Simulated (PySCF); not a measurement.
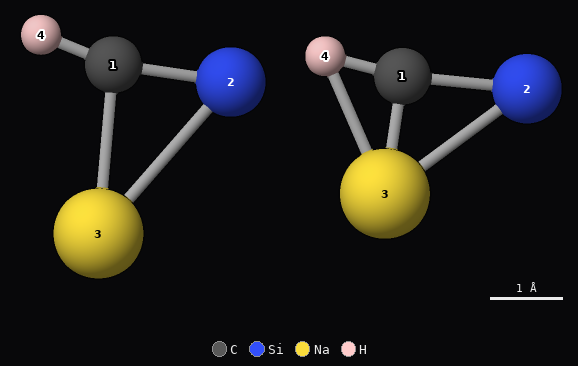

Two geometries of CHNaSi, drawn at one scale. One is the start of a relaxation, the other its converged end. A ball-and-stick model, seen face on.

All numbers below come from PySCF 2.14.0, RKS PBE-D4/def2-SVP, density fitting. 

**Which of the two is the end point?**

The left one is the relaxed one. Na3 moves most after the best rigid fit: 0.56 Å. Largest moves by element: Na 0.56 Å, H 0.31 Å, C 0.16 Å, Si 0.14 Å. Among the contacts that change: Na3–H4 2.107 → 2.907 Å, C1–Na3 1.677 → 2.392 Å, Si2–Na3 2.510 → 2.855 Å, C1–Si2 1.772 → 1.679 Å. Among the angles between lasting bonds that change: C1–Si2–Na3 41.8° → 56.8°, Na3–C1–H4 95.4° → 106.7°, C1–Na3–Si2 44.8° → 36.0°. After 11 geometry steps the energy has fallen by 59.5 kcal/mol. The run took 35 s on 2 threads of Arm Neoverse V1, on a shared host.
